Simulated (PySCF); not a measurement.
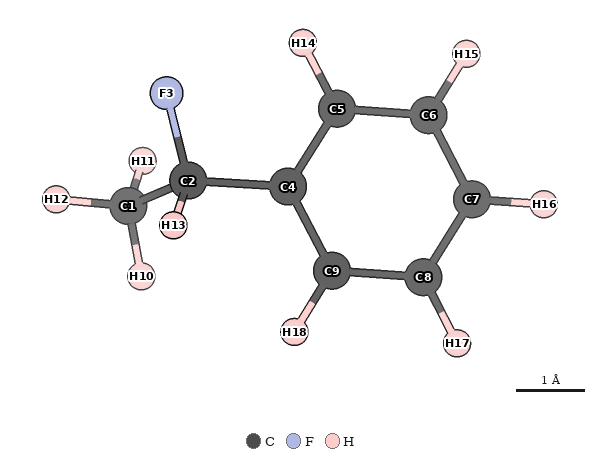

*The structure (ball-and-stick view, seen on its broad side; atoms are numbered from 1 in the order of the input).*

Bond lengths as drawn: C–C 1.39 to 1.51 Å, C–F 1.38 Å and C–H 1.09 to 1.10 Å.

C₈H₉F: spin–spin coupling calculation

- system: C₈H₉F
- method: B3LYP/pcSseg-1 H:pcJ-1 F:pcJ-1 indirect spin-spin coupling, non-relativistic, gas phase (PySCF 2.14.0)

The geometry comes from this level: PBE0-D3(BJ)/def2-SVP.

## Input file
```
{"job": {"xc": "B3LYP", "basis": {"default": "pcSseg-1", "H": "pcJ-1", "F": "pcJ-1"}, "nuclei": ["H", "F", "P", "Si", "B"], "kind": "j"}, "charge": 0, "multiplicity": 1}
C     -2.446455    -0.373531    -0.551253
C     -1.626168     0.087776     0.635651
F     -2.043503     1.356829     0.983355
C     -0.145344     0.095658     0.350001
C      0.503445     1.280963    -0.001845
C      1.863310     1.272840    -0.308521
C      2.586513     0.082225    -0.266760
C      1.943840    -1.103347     0.088766
C      0.585956    -1.094763     0.397861
H     -2.174421    -1.400398    -0.834191
H     -2.258949     0.282614    -1.413774
H     -3.518810    -0.344589    -0.308150
H     -1.821996    -0.566014     1.504367
H     -0.066253     2.211639    -0.021234
H      2.362653     2.206171    -0.580043
H      3.652709     0.077879    -0.505518
H      2.505511    -2.039586     0.132980
H      0.089206    -2.026048     0.686651
```

The first line tells a small driver script what to run in PySCF; the rest is the geometry in Å.

Run on 1 CPU thread, shared host.

Launched with:
```bash
OMP_NUM_THREADS=1 python <driver script> task.json out
```

## Log
```
coarse grid: 15360 points
cycle   1  E = -409.9448864594  dE =  1.191e+00  |g| = 6.096e-01  |ddm| = 3.832e+00
cycle   2  E = -409.8995076217  dE =  4.538e-02  |g| = 8.311e-01  |ddm| = 1.285e+00
cycle   3  E = -410.0208412650  dE = -1.213e-01  |g| = 1.005e-01  |ddm| = 7.621e-01
cycle   4  E = -410.0224697074  dE = -1.628e-03  |g| = 4.707e-02  |ddm| = 1.272e-01
cycle   5  E = -410.0229623718  dE = -4.927e-04  |g| = 1.483e-02  |ddm| = 5.617e-02
cycle   6  E = -410.0230156971  dE = -5.333e-05  |g| = 5.101e-03  |ddm| = 1.691e-02
cycle   7  E = -410.0230221320  dE = -6.435e-06  |g| = 6.144e-04  |ddm| = 4.747e-03
final grid: 149616 points
cycle   8  E = -410.0988785368  dE = -8.166e-05  |g| = 6.671e-03  |ddm| = 4.344e-02
cycle   9  E = -410.0988725958  dE =  5.941e-06  |g| = 8.798e-03  |ddm| = 1.321e-02
cycle  10  E = -410.0988886771  dE = -1.608e-05  |g| = 1.077e-03  |ddm| = 7.715e-03
cycle  11  E = -410.0988888494  dE = -1.723e-07  |g| = 3.047e-04  |ddm| = 1.200e-03
cycle  12  E = -410.0988888640  dE = -1.463e-08  |g| = 1.206e-04  |ddm| = 3.129e-04
cycle  13  E = -410.0988888678  dE = -3.747e-09  |g| = 3.558e-05  |ddm| = 1.447e-04
cycle  14  E = -410.0988888681  dE = -3.346e-10  |g| = 7.090e-06  |ddm| = 3.906e-05
```

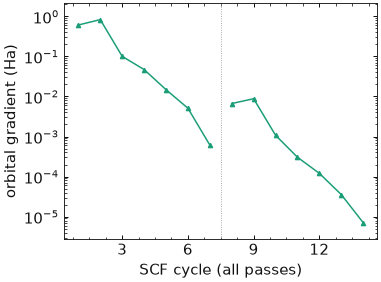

*Convergence of the self-consistent field: orbital gradient against the SCF cycle. The dotted line marks the change from a coarse to the final integration grid.*

The first 7 cycles use a coarse grid, the final grid takes over at cycle 8, and the field converges after 14 cycles in all.

```
converged SCF energy = -410.0988888681

Indirect spin-spin couplings (Hz)
  i      j    bonds     total        FC       PSO       DSO        SD
  2 F    9 H    3     53.132    54.643     0.654    -1.974    -0.190
  2 F   10 H    3     10.508     9.752     1.229    -0.119    -0.354
  2 F   11 H    3      7.464     6.421     1.537    -0.075    -0.419
  2 F   12 H    2     55.419    50.988     8.768    -0.806    -3.531
  2 F   13 H    4      2.634     3.159    -2.101     1.616    -0.040
  2 F   16 H    5      1.045     1.034     0.986    -1.019     0.045
  2 F   17 H    4     -1.426    -0.758     0.361    -1.031     0.002
  9 H   10 H    2    -15.305   -15.214     2.143    -2.234         -
  9 H   11 H    2    -14.354   -14.241     2.303    -2.415         -
  9 H   12 H    3      2.137     2.167     0.146    -0.176         -
  9 H   14 H    6     -0.168    -0.012     0.695    -0.851         -
  9 H   17 H    5      0.289     0.037    -1.336     1.588         -
 10 H   11 H    2    -12.471   -12.348     2.205    -2.328         -
 10 H   12 H    3     14.056    14.482     2.276    -2.702         -
 10 H   13 H    5      0.162     0.056    -0.711     0.817         -
 11 H   12 H    3      4.932     5.001     0.134    -0.204         -
 11 H   13 H    5     -0.206    -0.074     0.731    -0.863         -
 11 H   15 H    7     -0.346    -0.191     0.777    -0.932         -
 11 H   17 H    5     -0.289    -0.207     0.517    -0.598         -
 12 H   13 H    4     -1.171    -0.938     1.296    -1.529         -
 12 H   14 H    5      0.389     0.597     1.041    -1.249         -
 12 H   15 H    6     -0.809    -0.620     0.863    -1.052         -
 12 H   17 H    4     -0.562    -0.824    -1.399     1.661         -
 13 H   14 H    3      8.759     8.945     0.011    -0.198         -
 13 H   15 H    4      0.850     1.152     1.415    -1.717         -
 13 H   16 H    5      0.374     0.687     1.442    -1.755         -
 13 H   17 H    4      1.487     1.814     1.518    -1.845         -
 14 H   15 H    3      8.281     8.518     0.174    -0.411         -
 14 H   16 H    4      0.825     1.149     1.493    -1.816         -
 14 H   17 H    5      0.386     0.706     1.462    -1.781         -
 15 H   16 H    3      8.251     8.486     0.183    -0.418         -
 15 H   17 H    4      0.736     1.048     1.445    -1.756         -
 16 H   17 H    3      8.593     8.809     0.035    -0.252         -
```

## Key numbers

```json
{"quantity": "outcome", "value": "converged"}
{"quantity": "total energy", "value": "−410.098889 hartree"}
{"quantity": "HOMO", "value": "−6.98 eV"}
{"quantity": "LUMO", "value": "−0.54 eV"}
{"quantity": "dipole moment", "value": "1.67 D"}
{"quantity": "wall time", "value": "1.9 min"}
{"quantity": "peak memory", "value": "1.1 GiB"}
```

Hardware used: one thread of Arm Neoverse V1. The machine was shared with other jobs.
